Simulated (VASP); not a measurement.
## Run report: Mg$_{2}$CdS$_{3}$, geometry relaxation (part 1 of 5)

- system: Mg$_{2}$CdS$_{3}$ (6 atoms in the cell)
- method: Kohn-Sham DFT of a periodic cell, PBE, VASP PAW PBE potentials, recommended, no spin polarisation (VASP 6.6.1)

The structure was built on a prototype by a generator; it need not be a known phase. The run did not end well.

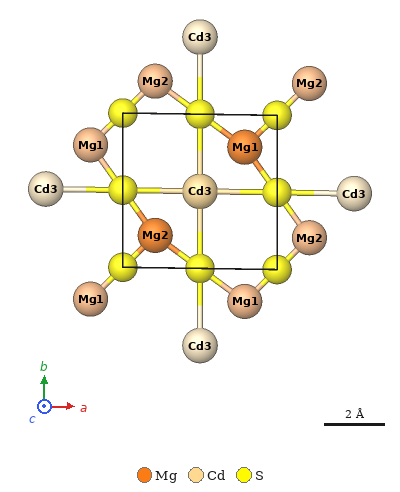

Figure 1. The structure as given in the input (ball-and-stick view of the cell of the calculation, along the c axis; neighbours outside the cell are drawn fainter; atoms are numbered from 1 in the order of the input). An atom can appear more than once, as a periodic image.

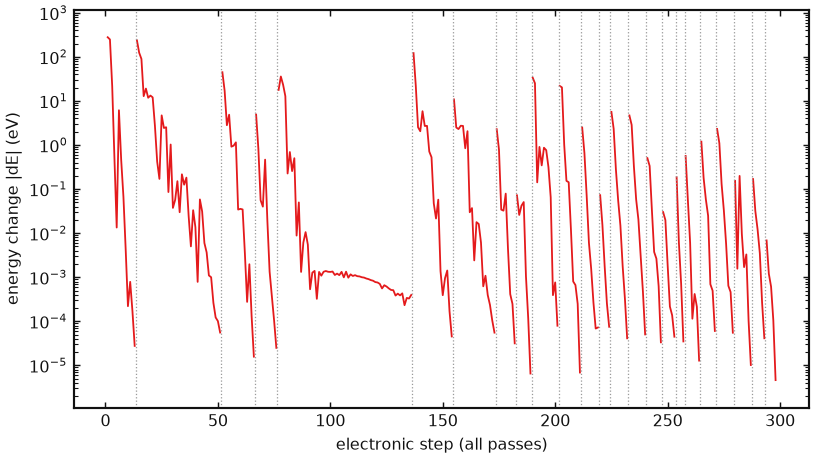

Figure 2. Convergence of the self-consistent field: energy change |dE| against the electronic step. Each stretch between dotted lines is the SCF of one geometry step of a relaxation. The 24 ionic steps take 4 to 60 electronic steps each. The density is held fixed in the first few steps, and dE rises again when its update begins.

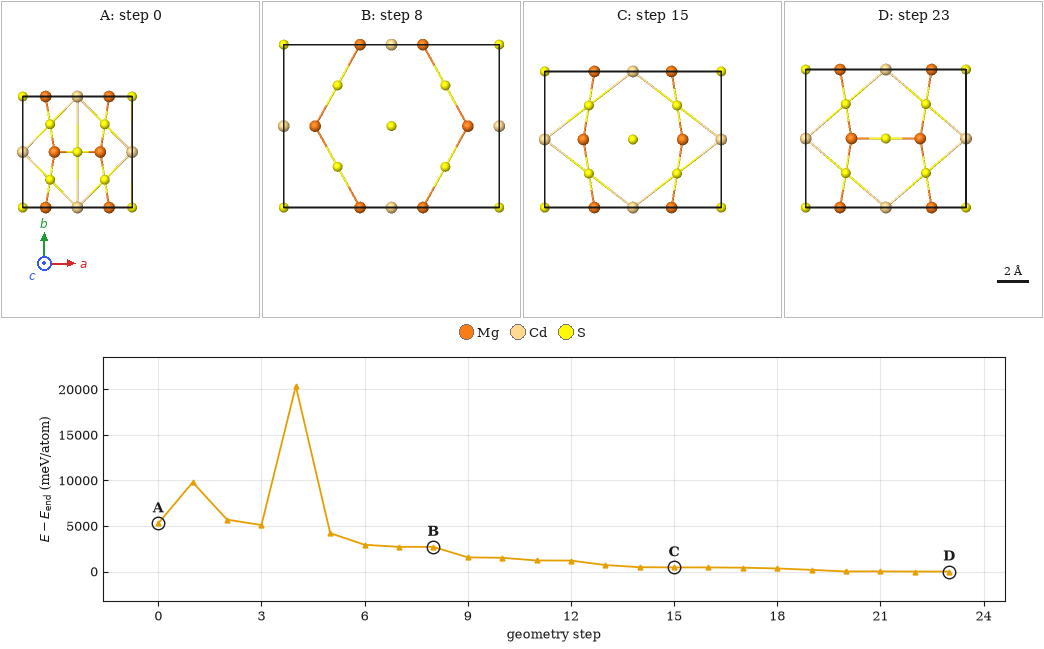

Figure 3. Frames of the relaxation (ball-and-stick view of the cell 2 times as large as that of the calculation, set on its symmetry axes, along the c axis) above the curves, on which the letters mark them (steps are counted from 0).

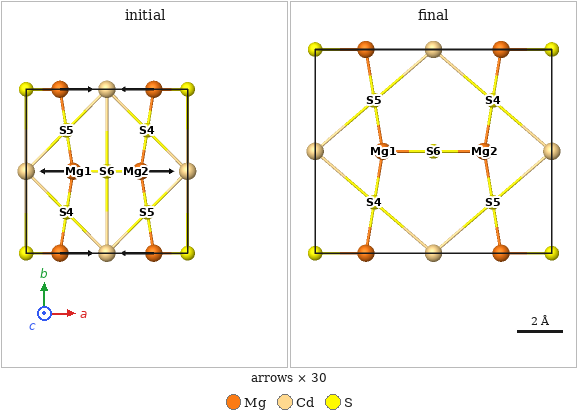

Figure 4. Before (left) and after (right) the relaxation, at one scale (ball-and-stick view of the cell 2 times as large as that of the calculation, set on its symmetry axes, along the c axis). The black arrows give the displacements (without the part carried along by the change of the cell), magnified 30 times. The relaxation stopped without meeting its thresholds, so the last structure isn't shown to be converged. The largest moves relative to the cell, 0.050 Å, are those of Mg1 and Mg2. S and Cd stay in place. Cell: a 7.236 → 10.605 Å (+46.6 %), b 7.345 → 9.130 Å (+24.3 %), c 4.864 → 4.628 Å (−4.9 %). Volume +73.3 %. Among the contacts that change: Cd3–S4 2.578 → 3.498 Å, Cd3–S6 3.672 → 4.565 Å, Mg1–S6 1.517 → 2.274 Å, Mg1–S4 1.859 → 2.313 Å. Bonds break: Cd3–S4 (2.58 → 3.50 Å), Cd3–S5 (2.58 → 3.50 Å). Among the angles that change: S4–Cd3–S5 90.9° → 81.5°, S4–Cd3–S5 89.1° → 98.5°, Mg1–S4–Cd3 53.6° → 58.7°. The space group stays Cmmm (No. 65). After 23 geometry steps the energy has fallen by 5283 meV per atom. Largest force component: 30 eV/Å at the start, 0.19 eV/Å at the end. (Atoms are counted from 1 in the order of the input.)

These pictures come from the run below.

INCAR:
```
SYSTEM = Mg2CdS3
ALGO = Fast
EDIFF = 1E-4
EDIFFG = -0.08
ENCUT = 520
GGA = PE
IBRION = 2
ISIF = 3
ISMEAR = 0
LASPH = .TRUE.
LCHARG = .FALSE.
LREAL = .FALSE.
LWAVE = .FALSE.
NELM = 60
NSW = 24
PREC = Normal
SIGMA = 0.15
```

KPOINTS:
```
k-points
0
G
  3 3 3
  0 0 0
```

POSCAR:
```
Mg2CdS3
1.0
    3.6177946900     -3.6722915300      0.0000000000
    3.6177946900      3.6722915300      0.0000000000
    0.0000000000      0.0000000000      4.8641883000
Mg Cd S
2 1 3
Direct
    0.7903338700      0.7903338700      0.5000000000
    0.2096661300      0.2096661300      0.5000000000
    0.5000000000      0.5000000000      0.5000000000
    0.0000000000      0.5000000000      0.5000000000
    0.5000000000      0.0000000000      0.5000000000
    0.0000000000      0.0000000000      0.5000000000
```

Launched with:
```bash
cat potpaw_PBE.64/Mg/POTCAR potpaw_PBE.64/Cd/POTCAR potpaw_PBE.64/S/POTCAR > POTCAR
mpirun -np 1 vasp_std > vasp.out
```

OSZICAR:
```
N       E                     dE             d eps       ncg     rms          rms(c)
DAV:   1     0.278953717590E+03    0.27895E+03   -0.15679E+04   336   0.142E+03
DAV:   2     0.307286207092E+02   -0.24823E+03   -0.24016E+03   444   0.308E+02
DAV:   3     0.893602138785E+01   -0.21793E+02   -0.21280E+02   404   0.890E+01
DAV:   4     0.843992613912E+01   -0.49610E+00   -0.49521E+00   412   0.141E+01
DAV:   5     0.842646400551E+01   -0.13462E-01   -0.13460E-01   446   0.226E+00    0.175E+01
RMM:   6     0.145814046265E+02    0.61549E+01   -0.10003E+01   336   0.165E+01    0.131E+01
RMM:   7     0.150391568355E+02    0.45775E+00   -0.24486E+00   338   0.880E+00    0.761E+00
RMM:   8     0.151055813370E+02    0.66425E-01   -0.41621E-01   347   0.372E+00    0.319E+00
RMM:   9     0.151013284425E+02   -0.42529E-02   -0.86635E-02   351   0.181E+00    0.597E-01
RMM:  10     0.151011071530E+02   -0.22129E-03   -0.20510E-02   352   0.903E-01    0.362E-01
RMM:  11     0.151003182021E+02   -0.78895E-03   -0.35422E-03   335   0.400E-01    0.897E-02
RMM:  12     0.151001462975E+02   -0.17190E-03   -0.10477E-03   290   0.200E-01    0.732E-02
RMM:  13     0.151001185351E+02   -0.27762E-04   -0.20194E-04   216   0.927E-02
   1 F= 0.15100119E+02 E0= 0.15109672E+02  d E =0.151001E+02
       N       E                     dE             d eps       ncg     rms          rms(c)
DAV:   1    -0.221729274910E+03   -0.23683E+03   -0.90658E+03   395   0.549E+02    0.189E+02
RMM:   2    -0.977300548816E+02    0.12400E+03   -0.52043E+02   336   0.144E+02    0.763E+01
RMM:   3    -0.802363623293E+01    0.89706E+02   -0.11416E+02   336   0.785E+01    0.735E+01
RMM:   4     0.482710374711E+01    0.12851E+02   -0.19915E+01   339   0.297E+01    0.609E+01
RMM:   5     0.239138913710E+02    0.19087E+02   -0.98789E+00   352   0.174E+01    0.391E+01
RMM:   6     0.120885047536E+02   -0.11825E+02   -0.63071E+01   473   0.348E+01    0.296E+01
RMM:   7     0.253365591004E+02    0.13248E+02   -0.86572E+00   380   0.118E+01    0.263E+01
RMM:   8     0.374044313911E+02    0.12068E+02   -0.17512E+00   368   0.435E+00    0.210E+01
RMM:   9     0.401379926074E+02    0.27336E+01   -0.46748E-01   395   0.212E+00    0.183E+01
RMM:  10     0.405591878429E+02    0.42120E+00   -0.19496E+00   402   0.380E+00    0.158E+01
RMM:  11     0.403886937402E+02   -0.17049E+00   -0.36488E-01   375   0.234E+00    0.136E+01
RMM:  12     0.356767180177E+02   -0.47120E+01   -0.39777E+00   509   0.576E+00    0.121E+01
RMM:  13     0.381152642589E+02    0.24385E+01   -0.12695E+00   441   0.408E+00    0.107E+01
RMM:  14     0.406499919031E+02    0.25347E+01   -0.75343E-01   406   0.255E+00    0.831E+00
RMM:  15     0.407358808531E+02    0.85889E-01   -0.39432E-02   355   0.892E-01    0.861E+00
RMM:  16     0.417622062646E+02    0.10263E+01   -0.18619E-01   436   0.122E+00    0.623E+00
RMM:  17     0.417247089739E+02   -0.37497E-01   -0.41001E-02   352   0.552E-01    0.557E+00
RMM:  18     0.417817110589E+02    0.57002E-01   -0.84115E-02   469   0.942E-01    0.934E+00
RMM:  19     0.419332838608E+02    0.15157E+00   -0.23424E-02   418   0.654E-01    0.911E+00
RMM:  20     0.419033284161E+02   -0.29955E-01   -0.14141E-02   365   0.424E-01    0.105E+01
RMM:  21     0.421201611252E+02    0.21683E+00   -0.48450E-02   448   0.843E-01    0.507E+00
RMM:  22     0.419941315170E+02   -0.12603E+00   -0.29557E-02   433   0.677E-01    0.877E+00
RMM:  23     0.421764727925E+02    0.18234E+00   -0.17277E-02   428   0.537E-01    0.542E+00
RMM:  24     0.421521123607E+02   -0.24360E-01   -0.13279E-02   391   0.449E-01    0.418E+00
RMM:  25     0.421571423059E+02    0.50299E-02   -0.85544E-03   415   0.399E-01    0.515E+00
RMM:  26     0.421903909618E+02    0.33249E-01   -0.11495E-02   434   0.446E-01    0.417E+00
RMM:  27     0.421766971326E+02   -0.13694E-01   -0.24464E-03   383   0.221E-01    0.441E+00
RMM:  28     0.421774842508E+02    0.78712E-03   -0.43934E-03   320   0.186E-01    0.479E+00
RMM:  29     0.422358905246E+02    0.58406E-01   -0.27055E-03   376   0.187E-01    0.131E+00
RMM:  30     0.422047219850E+02   -0.31169E-01   -0.29625E-03   340   0.255E-01    0.986E-01
RMM:  31     0.421987280980E+02   -0.59939E-02   -0.74784E-04   304   0.159E-01    0.135E+00
RMM:  32     0.422023978040E+02    0.36697E-02   -0.22089E-03   328   0.141E-01    0.978E-01
RMM:  33     0.422034982862E+02    0.11005E-02   -0.45667E-04   262   0.879E-02    0.459E-01
RMM:  34     0.422024962365E+02   -0.10020E-02   -0.59210E-04   240   0.786E-02    0.268E-01
RMM:  35     0.422022318276E+02   -0.26441E-03   -0.20279E-04   208   0.587E-02    0.252E-01
RMM:  36     0.422023546302E+02    0.12280E-03   -0.13395E-05   185   0.362E-02    0.787E-02
RMM:  37     0.422022532273E+02   -0.10140E-03   -0.23973E-04   166   0.344E-02    0.102E-01
RMM:  38     0.422023090006E+02    0.55773E-04    0.18809E-04   103   0.209E-02
   2 F= 0.42202309E+02 E0= 0.42384554E+02  d E =0.271022E+02
       N       E                     dE             d eps       ncg     rms          rms(c)
DAV:   1    -0.261837197754E+01   -0.44821E+02   -0.57814E+02   371   0.139E+02    0.357E+01
RMM:   2     0.144344276753E+02    0.17053E+02   -0.56330E+01   337   0.432E+01    0.183E+01
RMM:   3     0.116183900144E+02   -0.28160E+01   -0.13981E+01   339   0.174E+01    0.199E+01
RMM:   4     0.164972284280E+02    0.48788E+01   -0.39384E+00   337   0.802E+00    0.140E+01
RMM:   5     0.174147228054E+02    0.91749E+00   -0.81477E-01   342   0.497E+00    0.898E+00
RMM:   6     0.164467393596E+02   -0.96798E+00   -0.84296E-01   363   0.347E+00    0.884E+00
RMM:   7     0.175966600437E+02    0.11499E+01   -0.54958E-01   350   0.273E+00    0.272E+00
RMM:   8     0.176310263660E+02    0.34366E-01   -0.16306E-01   364   0.179E+00    0.117E+00
RMM:   9     0.175953439623E+02   -0.35682E-01   -0.37070E-02   346   0.971E-01    0.220E+00
RMM:  10     0.176299219565E+02    0.34578E-01   -0.14582E-02   356   0.482E-01    0.107E+00
RMM:  11     0.176334556556E+02    0.35337E-02   -0.31016E-03   302   0.293E-01    0.507E-01
RMM:  12     0.176331786842E+02   -0.27697E-03   -0.15382E-03   299   0.159E-01    0.529E-01
RMM:  13     0.176351528786E+02    0.19742E-02   -0.53148E-04   265   0.102E-01    0.492E-02
RMM:  14     0.176350214312E+02   -0.13145E-03   -0.17486E-04   189   0.537E-02    0.345E-02
RMM:  15     0.176350055871E+02   -0.15844E-04   -0.50240E-05   139   0.288E-02
   3 F= 0.17635006E+02 E0= 0.17774927E+02  d E =0.253489E+01
       N       E                     dE             d eps       ncg     rms          rms(c)
DAV:   1     0.127265244156E+02   -0.49085E+01   -0.36857E+01   336   0.370E+01    0.675E+00
RMM:   2     0.135486252314E+02    0.82210E+00   -0.30654E+00   336   0.107E+01    0.344E+00
RMM:   3     0.134927418622E+02   -0.55883E-01   -0.42542E-01   336   0.328E+00    0.690E+00
RMM:   4     0.135327841430E+02    0.40042E-01   -0.31793E-01   346   0.216E+00    0.582E+00
RMM:   5     0.139987858985E+02    0.46600E+00   -0.21884E-01   346   0.196E+00    0.163E+00
RMM:   6     0.140181539979E+02    0.19368E-01   -0.37632E-02   339   0.102E+00    0.956E-01
RMM:   7     0.140194987218E+02    0.13447E-02   -0.15190E-02   340   0.589E-01    0.395E-01
RMM:   8     0.140198705931E+02    0.37187E-03   -0.45829E-03   375   0.328E-01    0.141E-01
RMM:   9     0.140197663468E+02   -0.10425E-03   -0.58848E-04   264   0.129E-01    0.584E-02
RMM:  10     0.140197413053E+02   -0.25041E-04   -0.14705E-04   179   0.635E-02
   4 F= 0.14019741E+02 E0= 0.14144611E+02  d E =-.108038E+01
       N       E                     dE             d eps       ncg     rms          rms(c)
DAV:   1     0.318135927128E+02    0.17794E+02   -0.28808E+03   336   0.302E+02    0.498E+02
RMM:   2     0.676833198110E+02    0.35870E+02   -0.12559E+02   339   0.601E+01    0.310E+02
RMM:   3     0.910340484194E+02    0.23351E+02   -0.82218E+01   379   0.430E+01    0.133E+02
RMM:   4     0.103875258799E+03    0.12841E+02   -0.22591E+01   375   0.178E+01    0.667E+01
RMM:   5     0.104101792758E+03    0.22653E+00   -0.76078E+00   397   0.793E+00    0.330E+01
RMM:   6     0.104796555710E+03    0.69476E+00   -0.36765E+00   384   0.554E+00    0.237E+01
RMM:   7     0.105052787586E+03    0.25623E+00   -0.14464E+00   374   0.459E+00    0.222E+01
RMM:   8     0.105556291100E+03    0.50350E+00   -0.44090E-01   404   0.234E+00    0.848E+00
RMM:   9     0.105547446485E+03   -0.88446E-02   -0.15548E-01   396   0.174E+00    0.826E+00
RMM:  10     0.105597317424E+03    0.49871E-01   -0.14603E-01   400   0.129E+00    0.222E+00
RMM:  11     0.105598641418E+03    0.13240E-02   -0.10934E-01   402   0.102E+00    0.230E+00
RMM:  12     0.105592508617E+03   -0.61328E-02   -0.28481E-03   411   0.559E-01    0.140E+00
RMM:  13     0.105581927654E+03   -0.10581E-01   -0.21304E-02   395   0.587E-01    0.107E+00
RMM:  14     0.105576426576E+03   -0.55011E-02   -0.10716E-02   404   0.434E-01    0.153E+00
RMM:  15     0.105575891869E+03   -0.53471E-03   -0.12761E-02   397   0.331E-01    0.171E-01
RMM:  16     0.105574618299E+03   -0.12736E-02   -0.68792E-04   327   0.246E-01    0.175E-01
RMM:  17     0.105573222199E+03   -0.13961E-02   -0.12957E-02   279   0.201E-01    0.355E-01
RMM:  18     0.105572898453E+03   -0.32375E-03   -0.53873E-03   254   0.184E-01    0.122E-01
RMM:  19     0.105571575770E+03   -0.13227E-02   -0.14143E-02   203   0.162E-01    0.114E-01
RMM:  20     0.105570487987E+03   -0.10878E-02   -0.11219E-02   238   0.159E-01    0.263E-01
RMM:  21     0.105569155183E+03   -0.13328E-02   -0.15488E-02   182   0.146E-01    0.249E-01
RMM:  22     0.105567767226E+03   -0.13880E-02   -0.14881E-02   139   0.137E-01    0.306E-01
RMM:  23     0.105566433323E+03   -0.13339E-02   -0.15495E-02   226   0.142E-01    0.250E-01
RMM:  24     0.105565110486E+03   -0.13228E-02   -0.14582E-02   197   0.135E-01    0.213E-01
RMM:  25     0.105563759758E+03   -0.13507E-02   -0.14439E-02   155   0.125E-01    0.238E-01
RMM:  26     0.105562631018E+03   -0.11287E-02   -0.12283E-02   152   0.121E-01    0.252E-01
RMM:  27     0.105561419601E+03   -0.12114E-02   -0.13466E-02   174   0.119E-01    0.254E-01
RMM:  28     0.105560300194E+03   -0.11194E-02   -0.12162E-02   138   0.113E-01    0.293E-01
RMM:  29     0.105558971329E+03   -0.13289E-02   -0.13761E-02   126   0.107E-01    0.346E-01
RMM:  30     0.105557974285E+03   -0.99704E-03   -0.11402E-02   143   0.105E-01    0.365E-01
RMM:  31     0.105556634724E+03   -0.13396E-02   -0.13333E-02   142   0.102E-01    0.433E-01
RMM:  32     0.105555656134E+03   -0.97859E-03   -0.11118E-02   118   0.973E-02    0.461E-01
RMM:  33     0.105554490182E+03   -0.11660E-02   -0.12871E-02   126   0.951E-02    0.494E-01
RMM:  34     0.105553419999E+03   -0.10702E-02   -0.11551E-02   126   0.930E-02    0.531E-01
RMM:  35     0.105552302139E+03   -0.11179E-02   -0.12320E-02   130   0.899E-02    0.561E-01
RMM:  36     0.105551243156E+03   -0.10590E-02   -0.11411E-02   135   0.865E-02    0.593E-01
RMM:  37     0.105550197216E+03   -0.10459E-02   -0.11477E-02   129   0.827E-02    0.622E-01
RMM:  38     0.105549194885E+03   -0.10023E-02   -0.10869E-02   116   0.797E-02    0.651E-01
RMM:  39     0.105548210457E+03   -0.98443E-03   -0.10690E-02   111   0.772E-02    0.679E-01
RMM:  40     0.105547273033E+03   -0.93742E-03   -0.10162E-02   114   0.756E-02    0.706E-01
RMM:  41     0.105546364585E+03   -0.90845E-03   -0.98883E-03   115   0.737E-02    0.734E-01
RMM:  42     0.105545501382E+03   -0.86320E-03   -0.94169E-03   113   0.718E-02    0.759E-01
RMM:  43     0.105544665657E+03   -0.83573E-03   -0.91130E-03   119   0.700E-02    0.786E-01
RMM:  44     0.105543887439E+03   -0.77822E-03   -0.85308E-03   122   0.677E-02    0.810E-01
RMM:  45     0.105543125108E+03   -0.76233E-03   -0.82426E-03   107   0.645E-02    0.835E-01
RMM:  46     0.105542416746E+03   -0.70836E-03   -0.78192E-03   113   0.629E-02    0.857E-01
RMM:  47     0.105541857749E+03   -0.55900E-03   -0.72841E-03   119   0.624E-02    0.860E-01
RMM:  48     0.105541197207E+03   -0.66054E-03   -0.71059E-03   108   0.600E-02    0.878E-01
RMM:  49     0.105540579287E+03   -0.61792E-03   -0.66188E-03   106   0.581E-02    0.900E-01
RMM:  50     0.105540019674E+03   -0.55961E-03   -0.62653E-03   109   0.565E-02    0.918E-01
RMM:  51     0.105539503385E+03   -0.51629E-03   -0.58890E-03   106   0.550E-02    0.934E-01
RMM:  52     0.105538993764E+03   -0.50962E-03   -0.56524E-03   107   0.537E-02    0.948E-01
RMM:  53     0.105538608943E+03   -0.38482E-03   -0.51980E-03   138   0.543E-02    0.954E-01
RMM:  54     0.105538183196E+03   -0.42575E-03   -0.49561E-03   109   0.509E-02    0.964E-01
RMM:  55     0.105537794735E+03   -0.38846E-03   -0.45684E-03   117   0.494E-02    0.974E-01
RMM:  56     0.105537363277E+03   -0.43146E-03   -0.43813E-03   102   0.470E-02    0.990E-01
RMM:  57     0.105537130449E+03   -0.23283E-03   -0.40177E-03   128   0.483E-02    0.983E-01
RMM:  58     0.105536790161E+03   -0.34029E-03   -0.38337E-03   104   0.458E-02    0.988E-01
RMM:  59     0.105536460278E+03   -0.32988E-03   -0.35956E-03   100   0.439E-02    0.100E+00
RMM:  60     0.105536061734E+03   -0.39854E-03   -0.37186E-03    90   0.413E-02
   5 F= 0.10553606E+03 E0= 0.10559347E+03  d E =0.915163E+02
       N       E                     dE             d eps       ncg     rms          rms(c)
DAV:   1    -0.162139130159E+02   -0.12175E+03   -0.12311E+03   344   0.197E+02    0.386E+02
RMM:   2     0.610699001543E+01    0.22321E+02   -0.60316E+01   350   0.397E+01    0.233E+02
RMM:   3     0.357082617461E+01   -0.25362E+01   -0.49923E+01   354   0.328E+01    0.283E+01
RMM:   4     0.151597610510E+01   -0.20549E+01   -0.18339E+01   346   0.171E+01    0.214E+01
RMM:   5     0.737294944602E+01    0.58570E+01   -0.31530E+00   360   0.734E+00    0.128E+01
RMM:   6     0.466411360669E+01   -0.27088E+01   -0.24496E+00   386   0.387E+00    0.144E+01
RMM:   7     0.738663184297E+01    0.27225E+01   -0.39683E-01   346   0.235E+00    0.108E+01
RMM:   8     0.809868579050E+01    0.71205E+00   -0.13619E+00   402   0.321E+00    0.872E+00
RMM:   9     0.862777089845E+01    0.52909E+00   -0.28393E-01   351   0.203E+00    0.496E+00
RMM:  10     0.867534257323E+01    0.47572E-01   -0.74828E-02   353   0.119E+00    0.310E+00
RMM:  11     0.865382107747E+01   -0.21521E-01   -0.41300E-02   352   0.659E-01    0.416E+00
RMM:  12     0.871143962549E+01    0.57619E-01   -0.14728E-02   323   0.556E-01    0.154E+00
RMM:  13     0.871282639418E+01    0.13868E-02   -0.66130E-03   323   0.350E-01    0.634E-01
RMM:  14     0.871321842378E+01    0.39203E-03   -0.37873E-03   329   0.235E-01    0.443E-01
RMM:  15     0.871226639477E+01   -0.95203E-03   -0.86681E-04   275   0.102E-01    0.683E-01
RMM:  16     0.871369062327E+01    0.14242E-02   -0.67779E-04   287   0.928E-02    0.167E-01
RMM:  17     0.871351959704E+01   -0.17103E-03   -0.17786E-04   178   0.664E-02    0.134E-01
RMM:  18     0.871356509030E+01    0.45493E-04   -0.62324E-05   130   0.302E-02
   6 F= 0.87135651E+01 E0= 0.88485590E+01  d E =-.530618E+01
       N       E                     dE             d eps       ncg     rms          rms(c)
```

Run time: the PBE cell relaxation behind this (6 atoms in its input) lasted 3.1 min of wall time on one MPI rank of Intel Xeon Platinum 8559C (Emerald Rapids). The host was shared with other jobs, which can slow a run.
